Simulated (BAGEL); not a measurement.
# PBE0/cc-pVDZ (density fitting with qzvpp-jkfit) run of Si2NH5O (SMILES N1[SiH2]O[SiH2]1)

What is the energy change on altering one bond length of Si2NH5O at PBE0/cc-pVDZ (density fitting with qzvpp-jkfit)? 

Program for the calculation: BAGEL 1.2.2.

16 further runs of the same task are left out: 16 set aside as unsound or not needed.

**1. The system as given**

Si2NH5O has 9 atoms, charge 0, and is taken as a singlet. As SMILES, `N1[SiH2]O[SiH2]1`. Geometry: relaxed at GFN2-xTB.

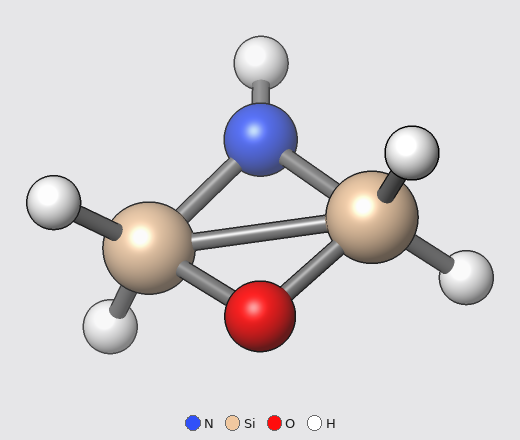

The structure, seen from a chosen angle (nitrogen blue, silicon light orange, oxygen red, hydrogen white).

**2. A single-point energy at PBE0/cc-pVDZ (density fitting with qzvpp-jkfit)**

The input, input.json:

```json
{ "bagel" : [

{
  "title" : "molecule",
  "basis" : "cc-pvdz.json",
  "df_basis" : "qzvpp-jkfit",
  "angstrom" : true,
  "geometry" : [
    { "atom" : "N", "xyz" : [      -0.733740,       0.378460,      -0.561130 ] },
    { "atom" : "Si", "xyz" : [       0.954270,       0.754990,      -0.350250 ] },
    { "atom" : "O", "xyz" : [       0.966010,      -0.491250,       0.750680 ] },
    { "atom" : "Si", "xyz" : [      -0.634030,      -0.918540,       0.598540 ] },
    { "atom" : "H", "xyz" : [      -1.468020,       0.754270,      -1.131390 ] },
    { "atom" : "H", "xyz" : [       1.211230,       2.018980,       0.317440 ] },
    { "atom" : "H", "xyz" : [       1.791800,       0.423750,      -1.491200 ] },
    { "atom" : "H", "xyz" : [      -0.745980,      -2.248940,       0.024760 ] },
    { "atom" : "H", "xyz" : [      -1.341540,      -0.671720,       1.842540 ] }
  ]
},

{ "title" : "ks", "xc_func" : "pbe0" },

{ "title" : "print", "file" : "orbitals.molden", "orbitals" : true }

]}
```

The basis set cc-pVDZ is read from a file made from the Basis Set Exchange's data (not shown).

On the command line:

```sh
$ BAGEL_NUM_THREADS=1 BAGEL input.json > input.out
```

Standard output:

```text
* using 1 threads per process

  ===============================================================
  ===============================================================

  *** Geometry ***

  { "atom" : "N", "xyz" : [     -1.386568,      0.715186,     -1.060382 ] },
  { "atom" : "Si", "xyz" : [      1.803309,      1.426724,     -0.661877 ] },
  { "atom" : "O", "xyz" : [      1.825494,     -0.928328,      1.418580 ] },
  { "atom" : "Si", "xyz" : [     -1.198143,     -1.735789,      1.131077 ] },
  { "atom" : "H", "xyz" : [     -2.774156,      1.425364,     -2.138017 ] },
  { "atom" : "H", "xyz" : [      2.288893,      3.815319,      0.599875 ] },
  { "atom" : "H", "xyz" : [      3.386011,      0.800771,     -2.817960 ] },
  { "atom" : "H", "xyz" : [     -1.409698,     -4.249881,      0.046790 ] },
  { "atom" : "H", "xyz" : [     -2.535143,     -1.269367,      3.481896 ] },

  Number of auxiliary basis functions:      500

  Since a DF basis is specified, we compute 2- and 3-index integrals:
    o Being stored without compression. Storage requirement is 0.032 GB

  Number of basis functions:       89
  Number of electrons      :       48

    * METHOD: MOLECULE                             0.22

  *** Kohn-Sham DFT ***

    * Removing 17327 points whose weight is below 1.00e-10
    * Grid points: 116827

  === Nuclear Repulsion ===
   238.5595041495

       - DIIS with orbital gradients will be used.

  === KS iteration (pbe0 / cc-pvdz.json) ===
      0       -681.95172285          0.10929122           0.33
      1       -674.71152237          0.10391152           0.30
      2       -684.58481983          0.13404423           0.30
      3       -703.39711358          0.09268054           0.30
      4       -707.09864151          0.07193975           0.30
      5       -709.17765404          0.05646935           0.30
      6       -709.74278880          0.04619451           0.30
      7       -711.03357058          0.03060526           0.32
      8       -711.64351135          0.00377596           0.30
      9       -711.65102610          0.00116623           0.29
     10       -711.65185712          0.00042017           0.30
     11       -711.65198084          0.00002808           0.29
     12       -711.65198121          0.00000437           0.30
     13       -711.65198123          0.00000126           0.30
     14       -711.65198123          0.00000041           0.30
     15       -711.65198123          0.00000011           0.32
     16       -711.65198123          0.00000005           0.30
     17       -711.65198123          0.00000001           0.30
     18       -711.65198123          0.00000000           0.30
    * SCF iteration converged.

    * Permanent dipole moment:
           (    0.580990,    -0.295617,     0.451178) a.u.

    * METHOD: KS                                   6.35

    * METHOD: PRINT                                0.01

  ===============================================================
```

It took 6.9 s on 1 thread of AMD EPYC 9R45 (Zen 5), shared host; peak memory 0.49 GiB.

**3. The distorted shape, same level**

The input, input.json:

```json
{ "bagel": [

{
  "title": "molecule",
  "basis": "cc-pvdz.json",
  "df_basis": "qzvpp-jkfit",
  "angstrom": true,
  "geometry": [
    { "atom": "N", "xyz": [      -0.513480,       0.265729,      -0.390071 ] },
    { "atom": "Si", "xyz": [       1.174530,       0.642259,      -0.179191 ] },
    { "atom": "O", "xyz": [       1.186270,      -0.603981,       0.921739 ] },
    { "atom": "Si", "xyz": [      -0.413770,      -1.031271,       0.769599 ] },
    { "atom": "H", "xyz": [      -1.468020,       0.754270,      -1.131390 ] },
    { "atom": "H", "xyz": [       1.431490,       1.906249,       0.488499 ] },
    { "atom": "H", "xyz": [       2.012060,       0.311019,      -1.320141 ] },
    { "atom": "H", "xyz": [      -0.525720,      -2.361671,       0.195819 ] },
    { "atom": "H", "xyz": [      -1.121280,      -0.784451,       2.013599 ] }
  ]
},

{
  "title": "ks",
  "xc_func": "pbe0"
},

{
  "title": "print",
  "file": "orbitals.molden",
  "orbitals": true
}

]}
```

The basis set cc-pVDZ is read from a file made from the Basis Set Exchange's data (not shown).

On the command line:

```sh
$ BAGEL_NUM_THREADS=1 BAGEL input.json > input.out
```

Standard output:

```text
* using 1 threads per process

  ===============================================================
  ===============================================================

  *** Geometry ***

  { "atom" : "N", "xyz" : [     -0.970337,      0.502155,     -0.737127 ] },
  { "atom" : "Si", "xyz" : [      2.219540,      1.213694,     -0.338622 ] },
  { "atom" : "O", "xyz" : [      2.241725,     -1.141359,      1.741834 ] },
  { "atom" : "Si", "xyz" : [     -0.781912,     -1.948820,      1.454331 ] },
  { "atom" : "H", "xyz" : [     -2.774156,      1.425364,     -2.138017 ] },
  { "atom" : "H", "xyz" : [      2.705124,      3.602289,      0.923129 ] },
  { "atom" : "H", "xyz" : [      3.802242,      0.587741,     -2.494705 ] },
  { "atom" : "H", "xyz" : [     -0.993467,     -4.462911,      0.370044 ] },
  { "atom" : "H", "xyz" : [     -2.118912,     -1.482398,      3.805151 ] },

  Number of auxiliary basis functions:      500

  Since a DF basis is specified, we compute 2- and 3-index integrals:
    o Being stored without compression. Storage requirement is 0.032 GB

  Number of basis functions:       89
  Number of electrons      :       48

    * METHOD: MOLECULE                             0.22

  *** Kohn-Sham DFT ***

    * Removing 16976 points whose weight is below 1.00e-10
    * Grid points: 117178

  === Nuclear Repulsion ===
   237.0107815420

       - DIIS with orbital gradients will be used.

  === KS iteration (pbe0 / cc-pvdz.json) ===
      0       -682.79038942          0.11908465           0.33
      1       -677.16267445          0.09479661           0.30
      2       -683.69130126          0.14857742           0.31
      3       -698.35197858          0.10632576           0.31
      4       -705.00890684          0.08404984           0.31
      5       -705.58000215          0.08345849           0.30
      6       -705.69082802          0.08262770           0.30
      7       -695.56410416          0.13059100           0.30
      8       -711.46281424          0.01320172           0.30
      9       -711.58635516          0.00607260           0.30
     10       -711.60263681          0.00301278           0.30
     11       -711.60961837          0.00093239           0.30
     12       -711.61014000          0.00043637           0.30
     13       -711.61027925          0.00003582           0.30
     14       -711.61028012          0.00000345           0.30
     15       -711.61028013          0.00000164           0.31
     16       -711.61028013          0.00000052           0.30
     17       -711.61028013          0.00000008           0.30
     18       -711.61028013          0.00000002           0.29
     19       -711.61028013          0.00000001           0.30
     20       -711.61028013          0.00000000           0.30
    * SCF iteration converged.

    * Permanent dipole moment:
           (    0.592677,    -0.301645,     0.460454) a.u.

    * METHOD: KS                                   7.05

    * METHOD: PRINT                                0.01

  ===============================================================
```

Run time: 7.5 s. Hardware: 1 thread of AMD EPYC 9R45 (Zen 5), shared host; peak memory 0.49 GiB.

**4. What came out**

Level: PBE0/cc-pVDZ (density fitting with qzvpp-jkfit).

| quantity | value |
| --- | --- |
| first shape: total energy | -711.65198 Eh |
| first shape: dipole moment | 2.02 D |
| first shape: HOMO energy | -7.19 eV |
| first shape: LUMO energy | -0.21 eV |
| first shape: HOMO–LUMO gap | 6.98 eV |
| distorted shape: total energy | -711.61028 Eh |
| distorted shape: dipole moment | 2.06 D |
| distorted shape: HOMO energy | -7.06 eV |
| distorted shape: LUMO energy | -0.15 eV |
| distorted shape: HOMO–LUMO gap | 6.92 eV |
| energy change with the N1–H5 bond stretched from 1.003 to 1.304 Å | 1.135 eV |

With the N1–H5 bond stretched from 1.003 to 1.304 Å the energy rises by 1.13 eV (26 kcal/mol). The first shape isn't relaxed at this level, so the change isn't measured from a minimum.
